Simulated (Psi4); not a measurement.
**AlH$_{2}$F: property calculation**

AlH$_{2}$F, SMILES [F][AlH2], computed with PBE0/def2-TZVPP, RKS, dispersion D4 (Psi4 1.11).

The geometry was optimised with PBE0/def2-TZVP.

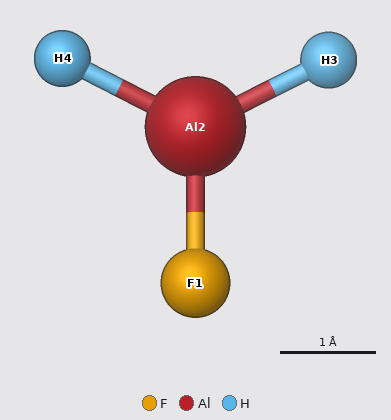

**Figure 1.** The structure as given in the input (ball-and-stick view, seen on its broad side; atoms are numbered from 1 in the order of the input). Sticks mark near contacts. Bond lengths as drawn: Al–F 1.65 Å and Al–H 1.58 Å.

Input file (alfh2.inp):
```
memory 3300 mb

molecule mol {
  F     -0.62107739    -0.07581581     2.97832176
  Al     0.07211195    -0.04238656    -0.06175625
  H     -0.74557255    -2.42002107    -1.65721422
  H      1.49384740     2.36189309    -1.09394356
  units au
  symmetry c1
}

set {
  basis def2-TZVPP
  scf_type df
  dft_radial_points 99
  dft_spherical_points 590
}

e, wfn = energy("pbe0-d4", return_wfn=True)
oeprop(wfn, "DIPOLE", "MULLIKEN_CHARGES", "LOWDIN_CHARGES", "WIBERG_LOWDIN_INDICES")
print_variables()
```

Hardware: 2 threads of Intel Xeon @ 2.50GHz (Skylake/Cascade Lake), 160 GiB of memory available, shared host.

Command:
```bash
psi4 -i alfh2.inp -o alfh2.out -n 2
```

Output:
```
Psi4 1.11 release

   => Loading Basis Set <=

    Name: DEF2-TZVPP
    Role: ORBITAL
    Keyword: BASIS

   => PBE0-D4(BJ,EEQ)ATM: Empirical Dispersion <=

        a1 =       0.400856
        a2 =       5.029288
       alp =      16.000000
        s6 =       1.000000
        s8 =       1.200655
        s9 =       1.000000
        ga =       3.000000
        gc =       2.000000
        wf =       6.000000

         ---------------------------------------------------------
                                   SCF
                              RKS Reference
                        2 Threads,   3147 MiB Core
         ---------------------------------------------------------

  ==> Geometry <==

    Molecular point group: c1
    Full point group: C1

    Geometry (in Bohr), charge = 0, multiplicity = 1:

       Center              X                  Y                   Z               Mass
    ------------   -----------------  -----------------  -----------------  -----------------
         F           -0.431483787023    -0.020756237592     1.891880457401    18.998403162730
         AL           0.261705552977     0.012673012408    -1.148197552599    26.981538530000
         H           -0.555978947023    -2.364961497592    -2.743655522599     1.007825032230
         H            1.683441002977     2.416952662408    -2.180384862599     1.007825032230

  Running in c1 symmetry.

  Rotational constants: A =      4.23648  B =      0.49414  C =      0.44252 [cm^-1]
  Rotational constants: A = 127006.52794  B =  14813.83819  C =  13266.46191 [MHz]
  Nuclear repulsion =   49.904399961453876

  Charge       = 0
  Multiplicity = 1
  Electrons    = 24
  Nalpha       = 12
  Nbeta        = 12

  ==> Algorithm <==

  SCF Algorithm Type is DF.
  DIIS enabled.
  MOM disabled.
  Fractional occupation disabled.
  Guess Type is SAD.
  Energy threshold   = 1.00e-06
  Density threshold  = 1.00e-06
  Integral threshold = 1.00e-12

  ==> Primary Basis <==

  Basis Set: DEF2-TZVPP
    Blend: DEF2-TZVPP
    Number of shells: 37
    Number of basis functions: 101
    Number of Cartesian functions: 114
    Spherical Harmonics?: true
    Max angular momentum: 3

  ==> DFT Potential <==

   => LibXC <=

    Version 7.1.2

   => Composite Functional: PBE0-D4BJEEQATM <=

    PBE0-d4bjeeqatm Hyb-GGA Exchange-Correlation Functional

    Deriv               =              1
    GGA                 =           TRUE
    Meta                =          FALSE

    Exchange Hybrid     =           TRUE
    MP2 Hybrid          =          FALSE

   => Exchange Functionals <=

    0.7500   Perdew, Burke & Ernzerhof

   => Exact (HF) Exchange <=

    0.2500               HF

   => Correlation Functionals <=

    1.0000   Perdew, Burke & Ernzerhof

   => LibXC Density Thresholds  <==

    XC_HYB_GGA_XC_PBEH:  1.00E-15

   => Molecular Quadrature <=

    Radial Scheme          =       TREUTLER
    Pruning Scheme         =           NONE
    Nuclear Scheme         =       TREUTLER

    Blocking Scheme        =         OCTREE
    BS radius alpha        =              1
    Pruning alpha          =              1
    Radial Points          =             99
    Spherical Points       =            590
    Total Points           =         224761
    Total Blocks           =           1676
    Max Points             =            256
    Max Functions          =            100
    Weights Tolerance      =       1.00E-15

   => Loading Basis Set <=

    Name: (DEF2-TZVPP AUX)
    Role: JKFIT
    Keyword: DF_BASIS_SCF

  ==> Integral Setup <==

  DFHelper Memory: AOs need 0.021 GiB; user supplied 1.794 GiB.
  SCF_SUBTYPE=INCORE selected. In-core MEM_DF algorithm will be used.
  Using in-core AOs.

  ==> MemDFJK: Density-Fitted J/K Matrices <==

    J tasked:                   Yes
    K tasked:                   Yes
    wK tasked:                   No
    Memory [MiB]:              1837
    Algorithm:                 Core
    Schwarz Cutoff:           1E-12
    Mask sparsity (%):       0.4313
    Fitting Condition:        1E-10

   => Auxiliary Basis Set <=

  Basis Set: (DEF2-TZVPP AUX)
    Blend: DEF2-UNIVERSAL-JKFIT
    Number of shells: 75
    Number of basis functions: 241
    Number of Cartesian functions: 288
    Spherical Harmonics?: true
    Max angular momentum: 4

  Cached 100.0% of DFT collocation blocks in 0.511 [GiB].

  Minimum eigenvalue in the overlap matrix is 5.6600811755E-03.
  Reciprocal condition number of the overlap matrix is 1.2943360978E-03.
    Using symmetric orthogonalization.

  ==> Pre-Iterations <==

  SCF Guess: Superposition of Atomic Densities via on-the-fly atomic UHF (no occupation information).

   -------------------------
    Irrep   Nso     Nmo
   -------------------------
     A        101     101
   -------------------------
    Total     101     101
   -------------------------

  ==> Iterations <==

                           Total Energy        Delta E     RMS |[F,P]|

   @DF-RKS iter SAD:  -342.75709239569096   -3.42757e+02   0.00000e+00
   @DF-RKS iter   1:  -343.28666086306765   -5.29568e-01   5.08458e-03 ADIIS/DIIS
   @DF-RKS iter   2:  -343.15825109465396    1.28410e-01   8.27646e-03 ADIIS/DIIS
   @DF-RKS iter   3:  -343.36699755611772   -2.08746e-01   6.51069e-04 ADIIS/DIIS
   @DF-RKS iter   4:  -343.36819827021981   -1.20071e-03   8.28193e-05 DIIS
   @DF-RKS iter   5:  -343.36820944139339   -1.11712e-05   2.03784e-05 DIIS
   @DF-RKS iter   6:  -343.36821099941267   -1.55802e-06   1.78087e-06 DIIS
   @DF-RKS iter   7:  -343.36821101165975   -1.22471e-08   2.44195e-07 DIIS
  Energy and wave function converged.

  ==> Post-Iterations <==

   Electrons on quadrature grid:
      Ntotal   =   23.9999997747 ; deviation = -2.253e-07

    Orbital Energies [Eh]
    ---------------------

    Doubly Occupied:

       1A    -56.167682     2A    -24.730978     3A     -4.198882
       4A     -2.733884     5A     -2.727152     6A     -2.724663
       7A     -1.174296     8A     -0.484737     9A     -0.426119
      10A     -0.425265    11A     -0.394145    12A     -0.323094

    Virtual:

      13A     -0.050413    14A      0.006498    15A      0.035187
      16A      0.100657    17A      0.125386    18A      0.143488
      19A      0.186873    20A      0.195494    21A      0.199549
      22A      0.223320    23A      0.266726    24A      0.308700
      25A      0.347635    26A      0.421247    27A      0.456754
      28A      0.589034    29A      0.641632    30A      0.643103
      31A      0.656001    32A      0.673932    33A      0.702451
      34A      0.725791    35A      0.749552    36A      0.772182
      37A      0.801630    38A      0.815386    39A      0.885055
      40A      0.886448    41A      0.893046    42A      0.953387
      43A      1.004861    44A      1.092572    45A      1.093887
      46A      1.144392    47A      1.355984    48A      1.398246
      49A      1.475567    50A      1.870767    51A      1.926506
      52A      1.984178    53A      2.076880    54A      2.132327
      55A      2.357921    56A      2.414444    57A      2.566613
      58A      2.604841    59A      2.721272    60A      3.054998
      61A      3.113109    62A      3.203920    63A      3.218626
      64A      3.264556    65A      3.266509    66A      3.304280
      67A      3.316031    68A      3.331247    69A      3.336909
      70A      3.496891    71A      3.527177    72A      3.552979
      73A      3.585580    74A      3.622371    75A      3.625412
      76A      3.853215    77A      3.903084    78A      3.928181
      79A      3.931344    80A      3.967417    81A      4.168505
      82A      4.242717    83A      4.441846    84A      4.540843
      85A      6.900186    86A      6.907395    87A      6.911845
      88A      6.911940    89A      6.912928    90A      6.920644
      91A      6.950917    92A      8.213418    93A      8.360660
      94A      8.459645    95A      8.578474    96A      8.676618
      97A      8.772165    98A      9.186270    99A      9.527977
     100A      9.691595   101A     56.915840

    Final Occupation by Irrep:
              A
    DOCC [    12 ]
    NA   [    12 ]
    NB   [    12 ]

  @DF-RKS Final Energy:  -343.36821101165975

   => Energetics <=

    Nuclear Repulsion Energy =             49.9043999614538762
    One-Electron Energy =                -577.5722377082961430
    Two-Electron Energy =                 206.7606396167389562
    DFT Exchange-Correlation Energy =     -22.4600270104240067
    Empirical Dispersion Energy =          -0.0009858711324758
    VV10 Nonlocal Energy =                  0.0000000000000000
    Total Energy =                       -343.3682110116597528

Computation Completed

Properties will be evaluated at   0.000000,   0.000000,   0.000000 [a0]

Properties computed using the SCF density matrix

 Multipole Moments:

 ------------------------------------------------------------------------------------
     Multipole            Electronic (a.u.)      Nuclear  (a.u.)        Total (a.u.)
 ------------------------------------------------------------------------------------

 L = 1.  Multiply by 2.5417464519 to convert [e a0] to [Debye]
 Dipole X            :         -0.5287160            0.6462802            0.1175641
 Dipole Y            :         -0.0234411            0.0299342            0.0064930
 Dipole Z            :          2.3009248           -2.8236845           -0.5227596
 Magnitude           :                                                    0.5358555

 ------------------------------------------------------------------------------------

	total time  =          5 seconds =       0.08 minutes

Properties will be evaluated at   0.000000,   0.000000,   0.000000 [a0]
OEProp: No title given, name of density matrix used for the following properties is 'SCF density'

 Multipole Moments:

 ------------------------------------------------------------------------------------
     Multipole            Electronic (a.u.)      Nuclear  (a.u.)        Total (a.u.)
 ------------------------------------------------------------------------------------

 L = 1.  Multiply by 2.5417464519 to convert [e a0] to [Debye]
 Dipole X            :         -0.5287160            0.6462802            0.1175641
 Dipole Y            :         -0.0234411            0.0299342            0.0064930
 Dipole Z            :          2.3009248           -2.8236845           -0.5227596
 Magnitude           :                                                    0.5358555

 ------------------------------------------------------------------------------------
  Mulliken Charges: (a.u.)
   Center  Symbol    Alpha    Beta     Spin     Total
       1     F     4.67727  4.67727  0.00000 -0.35455
       2    AL     6.18398  6.18398  0.00000  0.63205
       3     H     0.56937  0.56937  0.00000 -0.13875
       4     H     0.56937  0.56937  0.00000 -0.13875

   Total alpha = 12.00000, Total beta = 12.00000, Total charge = -0.00000

  Lowdin Charges: (a.u.)
   Center  Symbol    Alpha    Beta     Spin     Total
       1     F     4.51229  4.51229  0.00000 -0.02458
       2    AL     6.32020  6.32020  0.00000  0.35961
       3     H     0.58376  0.58376  0.00000 -0.16751
       4     H     0.58376  0.58376  0.00000 -0.16751

  Total alpha = 12.00000, Total beta = 12.00000, Total charge = -0.00000

  Wiberg Bond Indices using Orthogonal Lowdin Orbitals:

  Irrep: 1 Size: 4 x 4

                 1                   2                   3                   4

    1     0.00000000000000     1.74061471290235     0.02717880345034     0.02717938540454
    2     1.74061471290235     0.00000000000000     0.98636005661551     0.98635861262929
    3     0.02717880345034     0.98636005661551     0.00000000000000     0.02816190742217
    4     0.02717938540454     0.98635861262929     0.02816190742217     0.00000000000000

  Atomic Valences:

 #  #
 Irrep: 1
      1:    1.794972901757228
      2:    3.713333382147148
      3:    1.041700767488015
      4:    1.041699905455997

  Variable Map:
  ----------------------------------------------------------------------------
  "CURRENT ENERGY"                                  =>    -343.368211011660
  "CURRENT REFERENCE ENERGY"                        =>    -343.368211011660
  "DD SOLVATION ENERGY"                             =>       0.000000000000
  "DFT FUNCTIONAL TOTAL ENERGY"                     =>    -343.367225140527
  "DFT TOTAL ENERGY"                                =>    -343.368211011660
  "DFT VV10 ENERGY"                                 =>       0.000000000000
  "DFT XC ENERGY"                                   =>     -22.460027010424
  "DISPERSION CORRECTION ENERGY"                    =>      -0.000985871132
  "GRID ELECTRONS ALPHA"                            =>      11.999999887365
  "GRID ELECTRONS BETA"                             =>      11.999999887365
  "GRID ELECTRONS TOTAL"                            =>      23.999999774730
  "NUCLEAR REPULSION ENERGY"                        =>      49.904399961454
  "ONE-ELECTRON ENERGY"                             =>    -577.572237708296
  "PBE0-D4(BJ,EEQ)ATM DISPERSION CORRECTION ENERGY" =>      -0.000985871132
  "PCM POLARIZATION ENERGY"                         =>       0.000000000000
  "PE ENERGY"                                       =>       0.000000000000
  "SCF ITERATION ENERGY"                            =>    -343.368211011660
  "SCF ITERATIONS"                                  =>       7.000000000000
  "SCF TOTAL ENERGY"                                =>    -343.368211011660
  "TWO-ELECTRON ENERGY"                             =>     206.760639616739
  "XC GRID RADIAL POINTS"                           =>      99.000000000000
  "XC GRID SPHERICAL POINTS"                        =>     590.000000000000
  "XC GRID TOTAL POINTS"                            =>  224761.000000000000

  Array Variable Map:
  ----------------------------------------------------------------------------
  "CURRENT DIPOLE"                                  =>       0.117564146675 ... -0.522759612896 1 by 3
  "DIPOLE"                                          =>       0.117564146675 ... -0.522759612896 1 by 3
  "SCF DIPOLE"                                      =>       0.117564146675 ... -0.522759612896 1 by 3
  "SCF TOTAL ENERGIES"                              =>    -342.757092395691 ... -343.368211011660 1 by 8

    Psi4 run time: 0:00:05.68
```

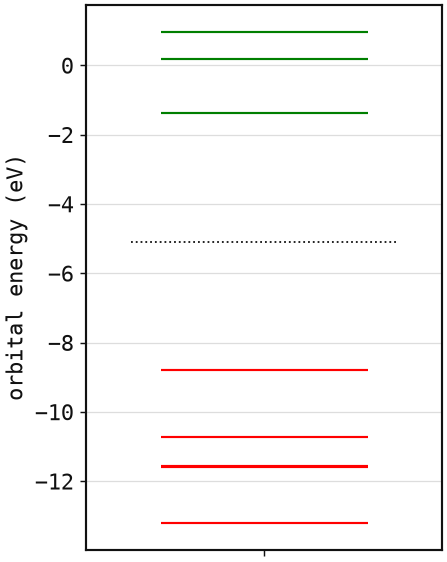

**Figure 2.** Orbital energies near the frontier; the dotted line parts filled from empty levels, and levels within 0.02 eV of each other stand side by side. Highest filled −8.79 eV, lowest empty −1.37 eV, 7.42 eV apart.

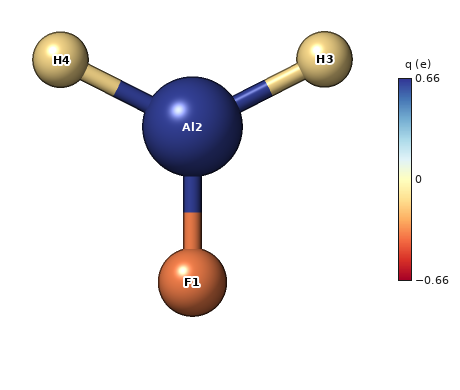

**Figure 3.** Mulliken charges, as the colour of each atom (ball-and-stick view, seen on its broad side; atoms are numbered from 1 in the order of the input). By element: F −0.35, Al +0.63 and H −0.14 e.

Summary:

```csv
quantity,value
outcome,converged
total energy,−343.368211 hartree
dispersion energy,−0.000986 hartree
basis functions,101
HOMO,−8.79 eV
LUMO,−1.37 eV
dipole moment,1.36 D
wall time,7.5 s (CPU time 17 s)
peak memory,0.77 GiB
```
